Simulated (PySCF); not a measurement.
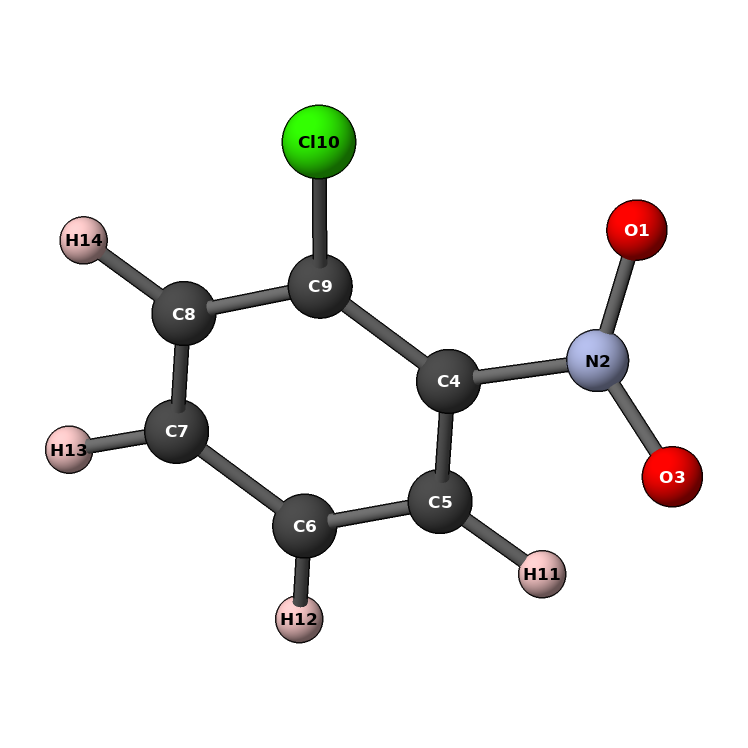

The questions are on isotropic NMR shieldings of the C atoms. The computed structure is the end point of a PBE0-D3(BJ)/def2-SVP optimisation. No frequency run is at hand to confirm it as a minimum. Level of theory: GIAO B3LYP/pcSseg-1 NMR shielding, non-relativistic, gas phase (PySCF 2.14.0).

> Which C atom is the most shielded (lowest chemical shift)?

C6 (47.3 ppm).

> Which C atom is the least shielded (highest chemical shift)?

C4 (24.5 ppm).

> How wide is the range of C shifts?

22.8 ppm.

List the isotropic NMR shieldings of the C atoms.

| atom | σ (ppm) |
| --- | --- |
| C4 | 24.5 |
| C5 | 44.9 |
| C6 | 47.3 |
| C7 | 40.3 |
| C8 | 40.6 |
| C9 | 36.2 |

The B3LYP/pcSseg-1 NMR shielding run behind this (14 atoms in its input) took 27 s on one thread of Arm Neoverse V1, with a peak memory of 1.2 GiB. The host was shared with other jobs.
